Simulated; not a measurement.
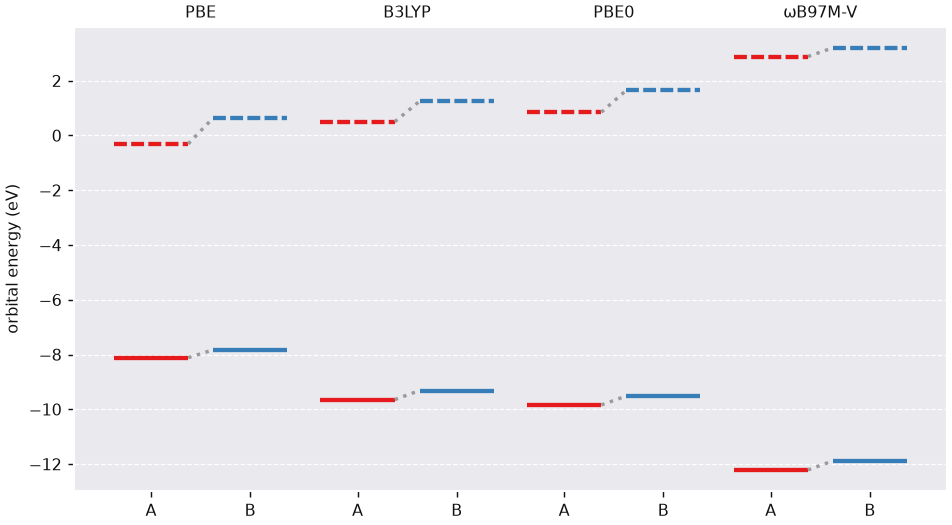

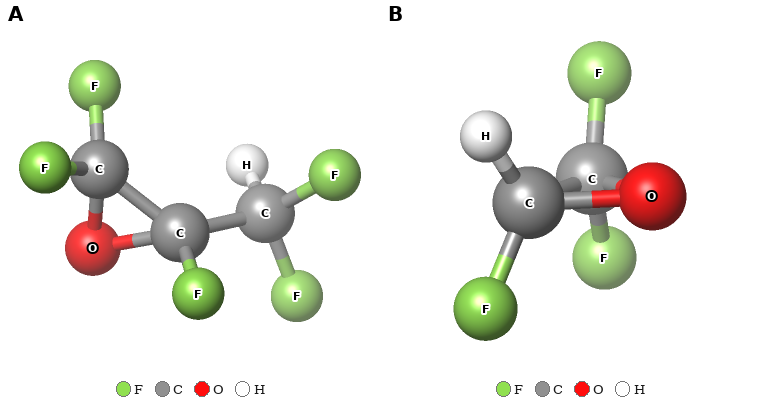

One change: A, C₃HF₅O (SMILES FC(F)[C@]1(F)OC1(F)F), becomes B, C₂HF₃O (SMILES F[C@H]1OC1(F)F). CHF₂ (bound through C) on C is replaced by H. HOMO (solid) and LUMO (dashed) computed in def2-TZVPP at PBE0-D4/def2-TZVP geometries, both minima by their frequencies, gas phase. Empty levels above zero depend strongly on the basis.

### What does the change do to HOMO and LUMO?

PBE: the HOMO rises by 0.28 eV, the LUMO rises by 0.94 eV, and the separation goes from 7.80 to 8.47 eV. B3LYP: the HOMO rises by 0.33 eV, the LUMO rises by 0.75 eV, and the separation goes from 10.15 to 10.56 eV. PBE0: the HOMO rises by 0.33 eV, the LUMO rises by 0.80 eV, and the separation goes from 10.69 to 11.16 eV. ωB97M-V: the HOMO rises by 0.32 eV, the LUMO rises by 0.32 eV, and the separation goes from 15.09 to 15.09 eV.

### Do the functionals agree on the effect?

They agree on the direction for both levels; the HOMO shift lies between 0.28 and 0.33 eV and the LUMO shift between 0.32 and 0.94 eV, while the separations themselves differ by up to 7.3 eV between functionals.

Caveats: one conformer of each flexible molecule.
